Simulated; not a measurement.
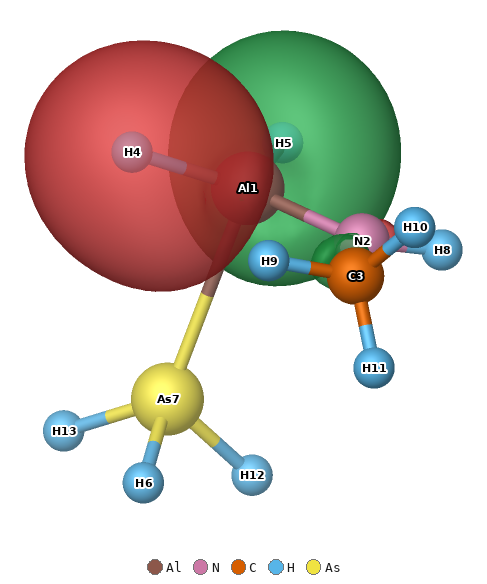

Figure. CH$_{9}$AlAsN. The HOMO−1 at ±0.08 Å⁻³ᐟ² (green and red are the two phases), seen at an oblique angle.

The reactant side of a reaction path; geometry: PBE0-D4/def2-TZVP.

Method: RKS PBE0-D4/def2-TZVPP.

Input file:

```
crystal:
  periodic: [false, false, false]
  atoms:
    - {symbol: Al, position_ang: [-0.510936, 0.284014, 1.334047]}
    - {symbol: N, position_ang: [0.513295, -1.028160, 0.677772]}
    - {symbol: C, position_ang: [0.138269, -2.047266, -0.274114]}
    - {symbol: H, position_ang: [-2.078225, 0.159717, 1.077830]}
    - {symbol: H, position_ang: [0.118375, 1.168577, 2.498323]}
    - {symbol: H, position_ang: [-0.315879, 1.538936, -2.079418]}
    - {symbol: As, position_ang: [-0.075030, 2.084891, -0.691633]}
    - {symbol: H, position_ang: [1.477322, -1.109112, 0.962947]}
    - {symbol: H, position_ang: [-0.924950, -1.955464, -0.513887]}
    - {symbol: H, position_ang: [0.288463, -3.063012, 0.113944]}
    - {symbol: H, position_ang: [0.688407, -1.976667, -1.223106]}
    - {symbol: H, position_ang: [1.359454, 2.493664, -0.932311]}
    - {symbol: H, position_ang: [-0.678364, 3.449981, -0.950197]}
basis:
  gaussian: {orbitals: def2-TZVPP}
hamiltonian: {xc: pbe0, dispersion: d4}
output: {orbitals: {seedname: orbitals}}
```

Run with:

```sh
dft run in.yaml --threads 8 --pin off --events-out ev --progress --plain --max-ram 19148MiB
```

Question: Describe this orbital and give its energy.

Answer: By Hirshfeld shares it lies mainly on Al1 (about 35 %), H5 (about 30 %) and H4 (about 30 %). Its energy is −7.80 eV.

Cost: the PBE0-D4/def2-TZVPP run behind this (13 atoms in its input) took 2.1 s (wall time) on 8 threads of virtual AMD Turin. The host was shared, so the time is rough. The program was a development build.
